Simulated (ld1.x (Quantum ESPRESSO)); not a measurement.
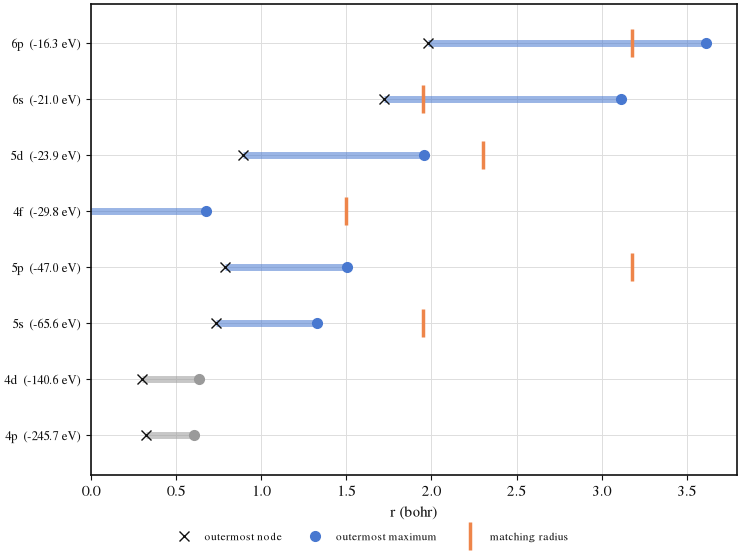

*Outer shells of the all-electron reference atom: each bar runs from the outermost node (or the nucleus) to the outermost maximum of u(r); the tick is the radius chosen for the pseudo-wave. Shells without a tick have no pseudo-wave of their own. Levels, nodes and maxima are from ld1.x, scalar-relativistic.*

- Radii against the shells: 5s: 1.95 bohr, outside the maximum; 5p: 3.18 bohr, outside the maximum; 4f: 1.50 bohr, outside the maximum; 5d: 2.30 bohr, outside the maximum; 6s: 1.95 bohr, between node and maximum; 6p: 3.18 bohr, between node and maximum. In the spherical-Bessel test 5s stands at −5.571 Ry at the top cutoff of 400 Ry against −4.820 Ry all-electron; 5p stands at −3.640 Ry at the top cutoff of 400 Ry against −3.456 Ry all-electron. No cutoff can be given, and the search for ghost states has no verdict. The f channel couldn't be tested for ghost states or cutoffs, since the overlap operator isn't positive definite there.

**Run report: Pr, pseudopotential generation**

- system: praseodymium (Pr, Z = 59), core [Kr] 4d10, reference valence 4f2 5s2 5p6 5d0 6s0 6p0 (an ion of charge +3), valence charge 13.
- method: ultrasoft potential, PBE, scalar-relativistic, made with ld1.x (Quantum ESPRESSO) 7.5

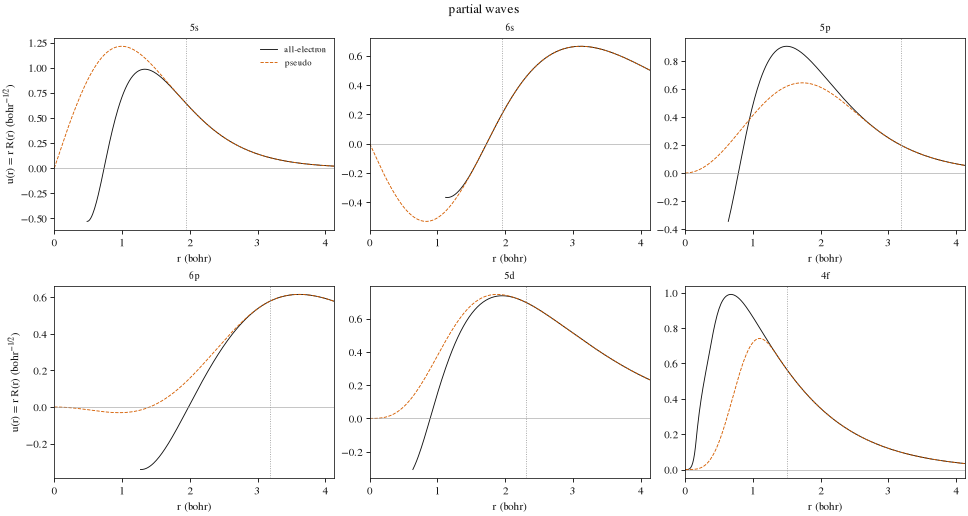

*Pseudo-waves (dashed) against the all-electron radial functions (solid). Dotted lines mark the matching radii. The innermost oscillations of some all-electron curves aren't drawn.*

Pseudo-waves: 5s has no node; 6s has a node at about 1.7 bohr; 5p has no node; 6p has a node at about 1.4 bohr; 5d has no node; 4f has no node. A node in 6s and 6p is allowed, since a lower shell of the same l is also in the valence.

Input and output of the run follow.

### Input
```
 &input
   title='Pr', zed=59., rel=1, dft='PBE', iswitch=3,
   config='[Xe] 4f2 5d0 6s0 6p0',
   nld=4, rlderiv=3.45, eminld=-7.0, emaxld=5.0, deld=0.02
 /
 &inputp
   pseudotype=3, tm=.true., lloc=-1, rcloc=2.15,
   nlcc=.true.,
   file_pseudopw='Pr.UPF', file_wfcaegen='ae.wfc', file_wfcncgen='nc.wfc', file_beta='beta', file_chi='chi', file_wfcusgen='us.wfc'
 /
8
5S  1  0   2.00   0.00  1.85  1.95  0.0
6S  2  0   0.00   0.00  1.85  1.95  0.0
5P  2  1   6.00   0.00  2.10  3.18  0.0
6P  3  1   0.00   0.00  2.10  3.18  0.0
5D  3  2   0.00   0.00  1.85  2.30  0.0
5D  3  2   0.00   2.50  1.85  2.30  0.0
4F  4  3   2.00   0.00  1.30  1.50  0.0
4F  4  3   0.00  -0.15  1.30  1.50  0.0
 &test
   configts(1)='4f2 5s2 5p6 5d0 6s0 6p0'
 /
```

### Input of the test run
```
 &input
   title='Pr', zed=59., rel=1, dft='PBE', iswitch=2,
   config='[Xe] 4f2 5d0 6s0 6p0'
 /
 &test
   file_pseudo='Pr.UPF', nconf=8,
   configts(1)='4f2 5s2 5p6 5d0 6s0 6p0',
   configts(2)='4f3 5s2 5p6 5d0 6s2 6p0',
   configts(3)='4f3 5s2 5p6 5d0 6s1 6p0',
   configts(4)='4f3 5s2 5p6 5d0 6s0 6p0',
   configts(5)='4f3 5s2 5p6 5d0 6s1 6p1',
   configts(6)='4f2 5s2 5p6 5d1 6s2 6p0',
   configts(7)='4f2 5s2 5p6 5d0 6s2 6p0',
   configts(8)='4f3 5s2 5p6 5d0 6s0 6p1'
 /
```

Launched with:
```bash
ld1.x < Pr.in > Pr.out
```

### Output
```
     Program LD1 v.7.5
     --------------------------- All-electron run ----------------------------

     Pr
     scalar relativistic calculation

     atomic number is 59.00
     dft =PBE   lsd =0 sic =0 latt =0  beta=0.20 tr2=1.0E-14
     Exchange-correlation= PBE
                           (   1   4   3   4   0   0   0)
     mesh =1255 r(mesh) =  99.23220 a.u. xmin = -7.00 dx = 0.01250
     1 Ry =  13.60569312 eV, c = 137.03599908

     n l     nl                  e(Ry)          e(Ha)          e(eV)
     1 0     1S 1( 2.00)     -3075.7273     -1537.8637    -41847.4023
     2 0     2S 1( 2.00)      -496.6875      -248.3437     -6757.7771
     2 1     2P 1( 6.00)      -444.6286      -222.3143     -6049.4800
     3 0     3S 1( 2.00)      -108.9674       -54.4837     -1482.5776
     3 1     3P 1( 6.00)       -92.4823       -46.2411     -1258.2858
     4 0     4S 1( 2.00)       -23.4548       -11.7274      -319.1193
     4 1     4P 1( 6.00)       -18.0579        -9.0289      -245.6898
     3 2     3D 1(10.00)       -69.3459       -34.6730      -943.4994
     5 0     5S 1( 2.00)        -4.8203        -2.4102       -65.5838
     5 1     5P 1( 6.00)        -3.4555        -1.7278       -47.0150
     4 2     4D 1(10.00)       -10.3364        -5.1682      -140.6336
     4 3     4F 1( 2.00)        -2.1895        -1.0947       -29.7895
     5 2     5D 1( 0.00)        -1.7575        -0.8788       -23.9124
     6 0     6S 1( 0.00)        -1.5445        -0.7722       -21.0139
     6 1     6P 1( 0.00)        -1.1975        -0.5987       -16.2922

     final scf error:  9.6E-15 reached in  26 iterations

     Etot =  -18471.881003 Ry,   -9235.940502 Ha, -251322.744337 eV

     Ekin =   19620.108867 Ry,    9810.054433 Ha,  266945.180281 eV
     Encl =  -44693.544815 Ry,  -22346.772408 Ha, -608086.655336 eV
     Eh   =    7031.199647 Ry,    3515.599823 Ha,   95664.344683 eV
     Exc  =    -429.644702 Ry,    -214.822351 Ha,   -5845.613965 eV

     normalization and overlap integrals

     s(1S/1S) =  1.000000  <r> =   0.0241  <r2> =    0.0008  r(max) =   0.0153
     s(2S/2S) =  1.000000  <r> =   0.1031  <r2> =    0.0125  r(max) =   0.0872
     s(2P/2P) =  1.000000  <r> =   0.0906  <r2> =    0.0100  r(max) =   0.0705
     s(3S/3S) =  1.000000  <r> =   0.2723  <r2> =    0.0847  r(max) =   0.2491
     s(3P/3P) =  1.000000  <r> =   0.2705  <r2> =    0.0848  r(max) =   0.2429
     s(4S/4S) =  1.000000  <r> =   0.6214  <r2> =    0.4355  r(max) =   0.5755
     s(4P/4P) =  1.000000  <r> =   0.6576  <r2> =    0.4916  r(max) =   0.6050
     s(3D/3D) =  1.000000  <r> =   0.2475  <r2> =    0.0722  r(max) =   0.2014
     s(5S/5S) =  1.000000  <r> =   1.4679  <r2> =    2.4144  r(max) =   1.3297
     s(5P/5P) =  1.000000  <r> =   1.6785  <r2> =    3.1729  r(max) =   1.5068
     s(4D/4D) =  1.000000  <r> =   0.7228  <r2> =    0.6057  r(max) =   0.6360
     s(4F/4F) =  1.000000  <r> =   1.0131  <r2> =    1.3173  r(max) =   0.6770
     s(5D/5D) =  1.000000  <r> =   2.3019  <r2> =    6.0465  r(max) =   1.9591
     s(6S/6S) =  1.000000  <r> =   3.3209  <r2> =   12.2490  r(max) =   3.1111
     s(6P/6P) =  1.000000  <r> =   3.8590  <r2> =   16.5802  r(max) =   3.6145

     ------------------------ End of All-electron run ------------------------

     --------------------- Generating US pseudopotential ---------------------

      Generating local potential from pseudized AE potential:
      Matching radius rcloc =   2.1500

      Local pseudo, rcloc= 2.165 Estimated cut-off energy=     4.98 Ry

      Computing core charge for nlcc:

       r > 1.04 : true rho core
       r < 1.04 : rho core = a sin(br)/r    a=  19.81  b=   2.61

      Integrated core pseudo-charge :  10.06

      Wfc   5S  rcut= 1.864  Using Troullier-Martins method
      Wfc-us  5S rcutus= 1.959  Estimated cut-off energy=    13.70 Ry

      Wfc   6S  rcut= 1.864  Using Troullier-Martins method
      Wfc-us  6S rcutus= 1.959  Estimated cut-off energy=    25.62 Ry

      Wfc   5P  rcut= 2.112  Using Troullier-Martins method
      Wfc-us  5P rcutus= 3.150  Estimated cut-off energy=     9.00 Ry

      Wfc   6P  rcut= 2.112  Using Troullier-Martins method
      Wfc-us  6P rcutus= 3.150  Estimated cut-off energy=     7.08 Ry

      Wfc   5D  rcut= 1.864  Using Troullier-Martins method
      Wfc-us  5D rcutus= 2.276  Estimated cut-off energy=    21.91 Ry

      Wfc   5D  rcut= 1.864  Using Troullier-Martins method
      Wfc-us  5D rcutus= 2.276  Estimated cut-off energy=    39.96 Ry

      Wfc   4F  rcut= 1.313  Using Troullier-Martins method
      Wfc-us  4F rcutus= 1.488  Estimated cut-off energy=    71.61 Ry
     Message from routine find_coeff:
     giving up minimization, the error is still 0.1502E+03

      Wfc   4F  rcut= 1.313  Using Troullier-Martins method
      Wfc-us  4F rcutus= 1.488  Estimated cut-off energy=   117.62 Ry

     ------------------- End of pseudopotential generation -------------------

     --------------------------- All-electron run ----------------------------

     Pr
     scalar relativistic calculation

     atomic number is 59.00
     dft =PBE   lsd =0 sic =0 latt =0  beta=0.20 tr2=1.0E-14
     Exchange-correlation= PBE
                           (   1   4   3   4   0   0   0)
     mesh =1255 r(mesh) =  99.23220 a.u. xmin = -7.00 dx = 0.01250
     1 Ry =  13.60569312 eV, c = 137.03599908

     n l     nl                  e(Ry)          e(Ha)          e(eV)
     1 0     1S 1( 2.00)     -3075.7273     -1537.8637    -41847.4023
     2 0     2S 1( 2.00)      -496.6875      -248.3437     -6757.7771
     2 1     2P 1( 6.00)      -444.6286      -222.3143     -6049.4800
     3 0     3S 1( 2.00)      -108.9674       -54.4837     -1482.5776
     3 1     3P 1( 6.00)       -92.4823       -46.2411     -1258.2858
     4 0     4S 1( 2.00)       -23.4548       -11.7274      -319.1193
     4 1     4P 1( 6.00)       -18.0579        -9.0289      -245.6898
     3 2     3D 1(10.00)       -69.3459       -34.6730      -943.4994
     5 0     5S 1( 2.00)        -4.8203        -2.4102       -65.5838
     5 1     5P 1( 6.00)        -3.4555        -1.7278       -47.0150
     4 2     4D 1(10.00)       -10.3364        -5.1682      -140.6336
     4 3     4F 1( 2.00)        -2.1895        -1.0947       -29.7895
     5 2     5D 1( 0.00)        -1.7575        -0.8788       -23.9124
     6 0     6S 1( 0.00)        -1.5445        -0.7722       -21.0139
     6 1     6P 1( 0.00)        -1.1975        -0.5987       -16.2922

     final scf error:  9.6E-15 reached in  26 iterations

     Etot =  -18471.881003 Ry,   -9235.940502 Ha, -251322.744337 eV

     Ekin =   19620.108867 Ry,    9810.054433 Ha,  266945.180281 eV
     Encl =  -44693.544815 Ry,  -22346.772408 Ha, -608086.655336 eV
     Eh   =    7031.199647 Ry,    3515.599823 Ha,   95664.344683 eV
     Exc  =    -429.644702 Ry,    -214.822351 Ha,   -5845.613965 eV

     normalization and overlap integrals

     s(1S/1S) =  1.000000  <r> =   0.0241  <r2> =    0.0008  r(max) =   0.0153
     s(2S/2S) =  1.000000  <r> =   0.1031  <r2> =    0.0125  r(max) =   0.0872
     s(2P/2P) =  1.000000  <r> =   0.0906  <r2> =    0.0100  r(max) =   0.0705
     s(3S/3S) =  1.000000  <r> =   0.2723  <r2> =    0.0847  r(max) =   0.2491
     s(3P/3P) =  1.000000  <r> =   0.2705  <r2> =    0.0848  r(max) =   0.2429
     s(4S/4S) =  1.000000  <r> =   0.6214  <r2> =    0.4355  r(max) =   0.5755
     s(4P/4P) =  1.000000  <r> =   0.6576  <r2> =    0.4916  r(max) =   0.6050
     s(3D/3D) =  1.000000  <r> =   0.2475  <r2> =    0.0722  r(max) =   0.2014
     s(5S/5S) =  1.000000  <r> =   1.4679  <r2> =    2.4144  r(max) =   1.3297
     s(5P/5P) =  1.000000  <r> =   1.6785  <r2> =    3.1729  r(max) =   1.5068
     s(4D/4D) =  1.000000  <r> =   0.7228  <r2> =    0.6057  r(max) =   0.6360
     s(4F/4F) =  1.000000  <r> =   1.0131  <r2> =    1.3173  r(max) =   0.6770
     s(5D/5D) =  1.000000  <r> =   2.3019  <r2> =    6.0465  r(max) =   1.9591
     s(6S/6S) =  1.000000  <r> =   3.3209  <r2> =   12.2490  r(max) =   3.1111
     s(6P/6P) =  1.000000  <r> =   3.8590  <r2> =   16.5802  r(max) =   3.6145

     ------------------------ End of All-electron run ------------------------

     Computing logarithmic derivative in   3.45987
     Computing logarithmic derivative in   3.45987
     Computing the partial wave expansion
     R is outside the sphere for l=    0 j= 0.00
     R is outside the sphere for l=    0 j= 0.00
     R is outside the sphere for l=    1 j= 0.00
     R is outside the sphere for l=    1 j= 0.00
     R is outside the sphere for l=    2 j= 0.00
     R is outside the sphere for l=    2 j= 0.00
     R is outside the sphere for l=    3 j= 0.00
     R is outside the sphere for l=    3 j= 0.00

     ---------------------- Testing the pseudopotential ----------------------

     Pr
     scalar relativistic calculation

     atomic number is 59.00   valence charge is 13.00
     dft =PBE   lsd =0 sic =0 latt =0  beta=0.20 tr2=1.0E-14
     mesh =1255 r(mesh) =  99.23220 xmin = -7.00 dx = 0.01250

     n l     nl             e AE (Ry)        e PS (Ry)    De AE-PS (Ry)
     4 3     4F   1( 2.00)       -2.18949       -2.18949        0.00000
     1 0     5S   1( 2.00)       -4.82032       -4.82032       -0.00000
     2 1     5P   1( 6.00)       -3.45554       -3.45554       -0.00000
     3 2     5D   1( 0.00)       -1.75753       -1.75753        0.00000
     2 0     6S   1( 0.00)       -1.54450       -1.37531       -0.16919  !
     3 1     6P   1( 0.00)       -1.19746       -1.09082       -0.10663  !

     eps = 1.6E-16  iter =  3

     Etot =  -18471.881003 Ry,   -9235.940502 Ha, -251322.744337 eV
     Etotps =  -111.229788 Ry,     -55.614894 Ha,   -1513.358357 eV

     Ekin =      22.850346 Ry,      11.425173 Ha,     310.894799 eV
     Encl =    -172.424731 Ry,     -86.212365 Ha,   -2345.957972 eV
     Ehrt =      59.223988 Ry,      29.611994 Ha,     805.783409 eV
     Ecxc =     -33.110751 Ry,     -16.555376 Ha,    -450.494719 eV
     (Ecc =     -19.310237 Ry,      -9.655119 Ha,    -262.729161 eV)
     Epseu=      12.231360 Ry,       6.115680 Ha,     166.416127 eV

     ---------------------- End of pseudopotential test ----------------------
```

### Output of the test run (extracts)
```
     ---------------------- Testing the pseudopotential ----------------------

     Pr
     scalar relativistic calculation

     atomic number is 59.00   valence charge is 13.00
     dft =PBE   lsd =0 sic =0 latt =0  beta=0.20 tr2=1.0E-14
     mesh =1255 r(mesh) =  99.23220 xmin = -7.00 dx = 0.01250

     n l     nl             e AE (Ry)        e PS (Ry)    De AE-PS (Ry)
     4 3     4F   1( 2.00)       -2.18949       -2.18949        0.00000
     1 0     5S   1( 2.00)       -4.82032       -4.82032       -0.00000
     2 1     5P   1( 6.00)       -3.45554       -3.45554       -0.00000
     3 2     5D   1( 0.00)       -1.75753       -1.75753        0.00000
     2 0     6S   1( 0.00)       -1.54450       -1.37531       -0.16919  !
     3 1     6P   1( 0.00)       -1.19746       -1.09082       -0.10663  !

     eps = 1.6E-16  iter =  3

     Etot =  -18471.881003 Ry,   -9235.940502 Ha, -251322.744337 eV
     Etotps =  -111.229788 Ry,     -55.614894 Ha,   -1513.358357 eV

     Ekin =      22.850346 Ry,      11.425173 Ha,     310.894799 eV
     Encl =    -172.424731 Ry,     -86.212365 Ha,   -2345.957972 eV
     Ehrt =      59.223988 Ry,      29.611994 Ha,     805.783409 eV
     Ecxc =     -33.110751 Ry,     -16.555376 Ha,    -450.494719 eV
     (Ecc =     -19.310237 Ry,      -9.655119 Ha,    -262.729161 eV)
     Epseu=      12.231360 Ry,       6.115680 Ha,     166.416127 eV

     ---------------------- End of pseudopotential test ----------------------
```

### Key numbers

- outcome: generated; the Bessel test doesn't meet the 5s level
- configuration tests: test run stopped at test 1 of 7 (negative rho)
- lowest eigenvalue of the overlap operator S in a Bessel basis (separate test): -0.0054 (f channel)
- range over which the phases arctan(r u′/u) at the test radius agree within 0.05 rad (a looser test near the poles than one of phase shifts): s: not judged, since its reference level lies on a steep step; p: not judged, since its reference level lies on a steep step; d: between about -1.9 and -0.8 Ry; f: up to about -1.0 Ry
- hardware: 1 CPU thread, shared host
- wall time: 1.3 s

### Remarks

In the reference test the empty 6s level comes out at −1.375 Ry against −1.544 Ry all-electron. In the spherical-Bessel test 5s stands at −5.571 Ry at the top cutoff of 400 Ry against −4.820 Ry all-electron; 5p stands at −3.640 Ry at the top cutoff of 400 Ry against −3.456 Ry all-electron. No cutoff can be given, and the search for ghost states has no verdict. The f channel couldn't be tested for ghost states or cutoffs, since the overlap operator isn't positive definite there. The overlap operator is close to singular, which makes the set fragile in plane-wave runs. Warnings of the program, in the generation or the tests: giving up minimization, the error is still 0.1502E+03.
